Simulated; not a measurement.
# Layer-resolved density of states of Se/Al(110)

The density of states of Se/Al(110), projected onto the atoms of each layer (RPBE, 4 × 5 k-points in the plane). Symbols along the top name the layers, the dashed line is the Fermi level. The brightest or darkest 1 % of values share one colour.

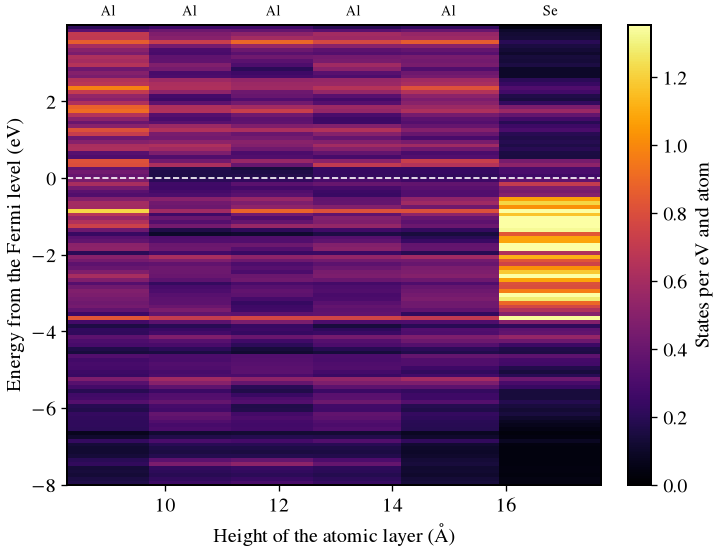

Within 1 eV of the Fermi level the Se layer at 16.8 Å has the most states, 0.60 per eV and atom, and the Al layers at 10.4 and 11.9 Å the fewest, 0.38. There is one Se atom to 23.2 Å² of surface. Se sits on the upper face alone. The lower face is bare.

Unless a measurement is named, the values are calculated.

Measured cost: 2.2 min on 4 threads of Arm Neoverse V2, shared host (relaxation of atoms and DOS, RPBE, Al10Se, 22 atoms, k-mesh 4×5×1, cutoff 420 eV).
